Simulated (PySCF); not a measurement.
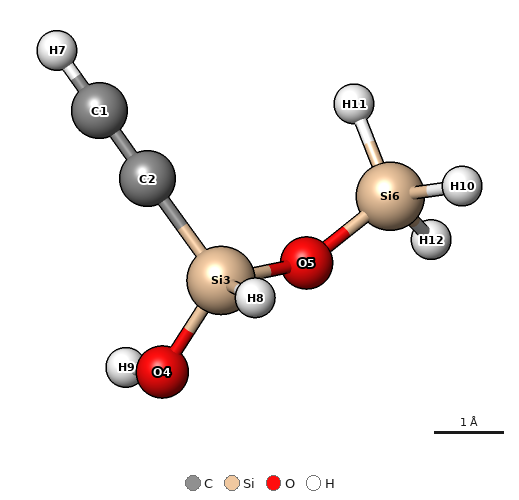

**Figure 1.** The structure (ball-and-stick view, seen at a tilt; atoms are numbered from 1 in the order of the input). Bond lengths as drawn: C–C 1.22 Å, C–H 1.08 Å, C–Si 1.84 Å, H–O 0.96 Å, H–Si 1.48 to 1.49 Å and O–Si 1.65 to 1.66 Å.

## C2H6O2Si2: one change and its effect

System: C2H6O2Si2.
Method of run A: GIAO PBE0/STO-3G NMR shielding, non-relativistic, gas phase (PySCF 2.14.0).

The geometry comes from this level: PBE0-D3(BJ)/def2-SVP. Text and figures count atoms from 1; the logs count them from 0 in places.

**Input file, run A**
```
{"job": {"kind": "nmr", "xc": "PBE0", "basis": "STO-3G", "pop": true}, "charge": 0, "multiplicity": 1}
C      2.099412    -1.286619     1.348143
C      1.455985    -0.341976     0.929338
Si     0.469465     1.072431     0.294868
O      1.418217     2.064398    -0.617164
O     -0.759719     0.451005    -0.607044
Si    -2.020033    -0.614735    -0.759173
H      2.668884    -2.119825     1.720944
H     -0.057670     1.899825     1.400815
H      1.971655     1.645836    -1.282996
H     -3.109234    -0.262374     0.199971
H     -1.558000    -2.007718    -0.483309
H     -2.539208    -0.528644    -2.153007
```

The first line tells a small driver script what to run in PySCF; the rest is the geometry in Å.

Launched with:
```bash
OMP_NUM_THREADS=1 python <driver script> task.json out
```

Hardware: 1 CPU thread, shared host.

**Output (run A)**
```
coarse grid: 11312 points
cycle   1  E = -798.8193237388  dE =  5.766e-01  |g| = 7.936e-01  |ddm| = 4.399e+00
cycle   2  E = -798.6628642990  dE =  1.565e-01  |g| = 1.150e+00  |ddm| = 2.726e+00
cycle   3  E = -799.0410137525  dE = -3.781e-01  |g| = 1.780e-01  |ddm| = 1.672e+00
cycle   4  E = -799.0464340259  dE = -5.420e-03  |g| = 1.234e-01  |ddm| = 3.168e-01
cycle   5  E = -799.0502017710  dE = -3.768e-03  |g| = 3.442e-02  |ddm| = 1.419e-01
cycle   6  E = -799.0505453266  dE = -3.436e-04  |g| = 6.830e-03  |ddm| = 5.197e-02
cycle   7  E = -799.0505613587  dE = -1.603e-05  |g| = 4.883e-04  |ddm| = 1.094e-02
cycle   8  E = -799.0505614484  dE = -8.964e-08  |g| = 1.059e-04  |ddm| = 8.802e-04
final grid: 100920 points
cycle   9  E = -798.9958531836  dE = -4.950e-06  |g| = 3.679e-03  |ddm| = 1.507e-02
cycle  10  E = -798.9958524261  dE =  7.574e-07  |g| = 4.020e-03  |ddm| = 1.231e-02
cycle  11  E = -798.9958578230  dE = -5.397e-06  |g| = 3.371e-04  |ddm| = 6.472e-03
cycle  12  E = -798.9958578570  dE = -3.397e-08  |g| = 1.097e-04  |ddm| = 5.799e-04
cycle  13  E = -798.9958578596  dE = -2.539e-09  |g| = 6.026e-05  |ddm| = 1.556e-04
cycle  14  E = -798.9958578605  dE = -9.620e-10  |g| = 7.624e-06  |ddm| = 6.649e-05
converged SCF energy = -798.9958578605

GIAO shielding tensors (ppm)
atom      isotropic    diamagn.    paramagn.     s11        s22        s33       span
  0 C      154.354     266.306    -111.952    101.493    102.227    259.341    157.848
  1 C      170.375     267.140     -96.765    109.558    110.773    290.795    181.237
  2 Si     553.568     867.009    -313.441    479.174    563.849    617.681    138.507
  3 O      395.144     374.989      20.155    304.052    424.004    457.375    153.322
  4 O      489.083     384.254     104.829    276.288    573.392    617.568    341.279
  5 Si     565.452     867.985    -302.533    517.153    522.886    656.317    139.164
  6 H       30.239      31.335      -1.096     25.294     25.451     39.973     14.678
  7 H       29.721      30.951      -1.229     25.950     26.104     37.110     11.160
  8 H       34.703      29.789       4.914     27.774     31.249     45.085     17.312
  9 H       30.266      31.020      -0.755     26.351     27.547     36.899     10.548
 10 H       30.270      32.569      -2.299     26.055     28.542     36.212     10.157
 11 H       30.007      30.485      -0.478     25.919     27.436     36.667     10.748
```

Run B used a changed input.

**The two runs side by side**

| quantity | run A | run B |
| --- | --- | --- |
| outcome | converged | converged |
| total energy (hartree) | −798.995858 | −808.595477 |
| HOMO (eV) | −4.23 | −8.32 |
| LUMO (eV) | 4.63 | −0.04 |
| dipole moment (D) | 0.98 | 2.84 |
| shielding of C1 (ppm) | 154.4 | 107.5 |
| shielding of C2 (ppm) | 170.4 | 120.4 |
| shielding of Si3 (ppm) | 553.6 | 465.1 |
| shielding of O4 (ppm) | 395.1 | 280.6 |
| shielding of O5 (ppm) | 489.1 | 311.5 |
| shielding of Si6 (ppm) | 565.5 | 454.8 |
| shielding of H9 (ppm) | 34.7 | 31.2 |
| SCF iterations | 14 | 15 |
| basis functions | 44 | 74 |
| wall time (shared host) | 6.9 s | 13 s |

Which change of the input explains these differences?

The change (lines with − go, lines with + come):
```diff
-"basis": "STO-3G"
+"basis": "6-31G"
```

The total energy of run B is 6023.9 kcal/mol lower, which measures the change of settings and not a stability. The HOMO goes from −4.23 to −8.32 eV. The LUMO goes from 4.63 to −0.04 eV. The dipole moment goes from 0.98 to 2.84 D. Of all shieldings, the largest change is that of O5, by −177.5 ppm. The SCF takes 15 iterations against 14. The basis functions go from 44 to 74.

**Output (run B)**
```
coarse grid: 11312 points
cycle   1  E = -808.4715273223  dE =  7.645e-01  |g| = 9.699e-01  |ddm| = 3.375e+00
cycle   2  E = -808.1725179595  dE =  2.990e-01  |g| = 1.566e+00  |ddm| = 2.225e+00
cycle   3  E = -808.6568746094  dE = -4.844e-01  |g| = 1.363e-01  |ddm| = 1.490e+00
cycle   4  E = -808.6608639950  dE = -3.989e-03  |g| = 7.569e-02  |ddm| = 2.114e-01
cycle   5  E = -808.6619058526  dE = -1.042e-03  |g| = 3.687e-02  |ddm| = 8.337e-02
cycle   6  E = -808.6622356481  dE = -3.298e-04  |g| = 8.493e-03  |ddm| = 3.343e-02
cycle   7  E = -808.6622519990  dE = -1.635e-05  |g| = 1.767e-03  |ddm| = 8.150e-03
cycle   8  E = -808.6622527420  dE = -7.430e-07  |g| = 2.355e-04  |ddm| = 2.094e-03
final grid: 100920 points
cycle   9  E = -808.5954681890  dE = -5.277e-06  |g| = 6.409e-03  |ddm| = 1.298e-02
cycle  10  E = -808.5954582919  dE =  9.897e-06  |g| = 9.645e-03  |ddm| = 1.340e-02
cycle  11  E = -808.5954772266  dE = -1.893e-05  |g| = 7.681e-04  |ddm| = 8.071e-03
cycle  12  E = -808.5954773787  dE = -1.521e-07  |g| = 1.620e-04  |ddm| = 8.588e-04
cycle  13  E = -808.5954773828  dE = -4.162e-09  |g| = 6.819e-05  |ddm| = 1.674e-04
cycle  14  E = -808.5954773837  dE = -8.465e-10  |g| = 3.438e-05  |ddm| = 8.511e-05
cycle  15  E = -808.5954773840  dE = -3.058e-10  |g| = 7.483e-06  |ddm| = 3.217e-05
converged SCF energy = -808.5954773840

GIAO shielding tensors (ppm)
atom      isotropic    diamagn.    paramagn.     s11        s22        s33       span
  0 C      107.476     275.397    -167.921     33.160     36.263    253.004    219.845
  1 C      120.390     276.074    -155.684     33.726     35.209    292.234    258.508
  2 Si     465.142     876.781    -411.640    430.028    472.664    492.734     62.706
  3 O      280.551     394.499    -113.948    242.648    286.249    312.757     70.109
  4 O      311.541     409.388     -97.847    247.135    314.417    373.070    125.935
  5 Si     454.832     878.582    -423.750    413.004    418.038    533.455    120.451
  6 H       30.135      29.728       0.407     25.647     25.786     38.972     13.325
  7 H       27.397      28.363      -0.966     23.461     24.395     34.336     10.876
  8 H       31.154      29.388       1.767     24.411     26.398     42.654     18.244
  9 H       27.293      28.450      -1.157     23.043     25.632     33.204     10.161
 10 H       27.272      29.391      -2.120     22.784     26.488     32.543      9.759
 11 H       27.249      28.435      -1.186     22.934     25.483     33.329     10.394
```

Hardware for the timed runs behind this: one thread of Arm Neoverse N1. The machines were shared with other jobs.
